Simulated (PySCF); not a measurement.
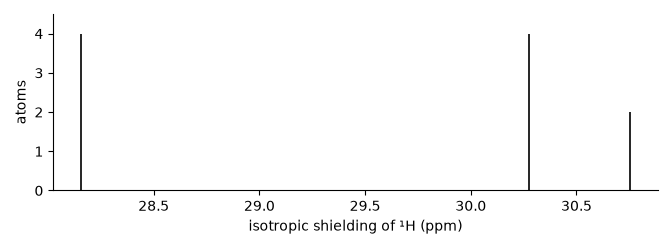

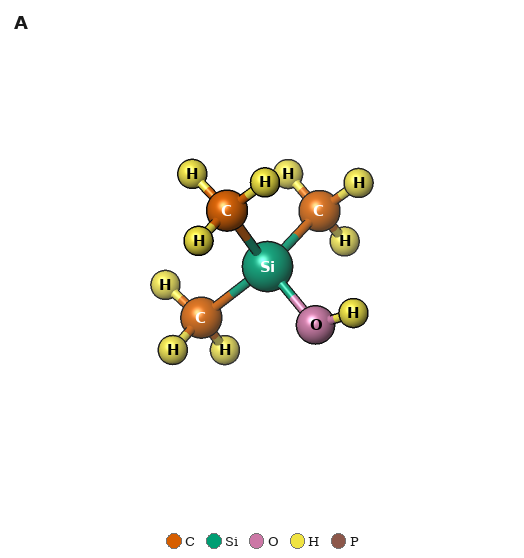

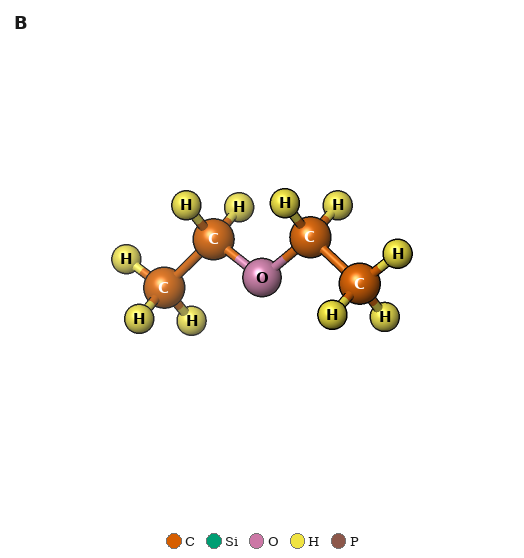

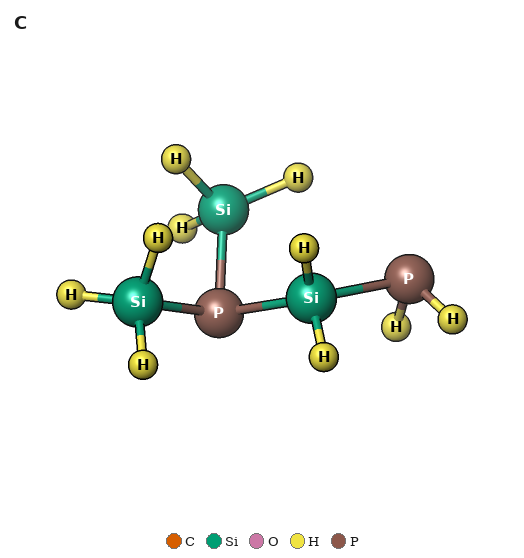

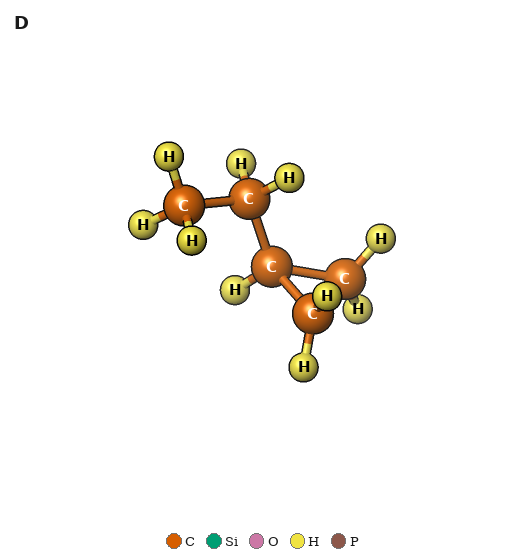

The sticks are computed shieldings of one of the molecules, for one fixed geometry (GFN2-xTB) with near-equal lines merged to their mean. Low shielding means a high chemical shift. Method: GIAO PBE0/pcSseg-1 NMR shielding, non-relativistic, gas phase (PySCF 2.14.0).

**Which molecule gives this pattern?**

B, `CCOCC`. Its 10 H atoms give lines at 28.15 (4 atoms), 30.28 (4 atoms), 30.75 (2 atoms) ppm.

The geometry is semi-empirical. Around Si such bond lengths and angles can be off by a tenth of an ångström or more and by several degrees, and values that hang on the shape move with them.

Cost: 4 timed runs behind this (PBE0/pcSseg-1 NMR shielding; inputs of 15 atoms) took 12 to 21 s of wall time each, on one thread (processor not recorded).
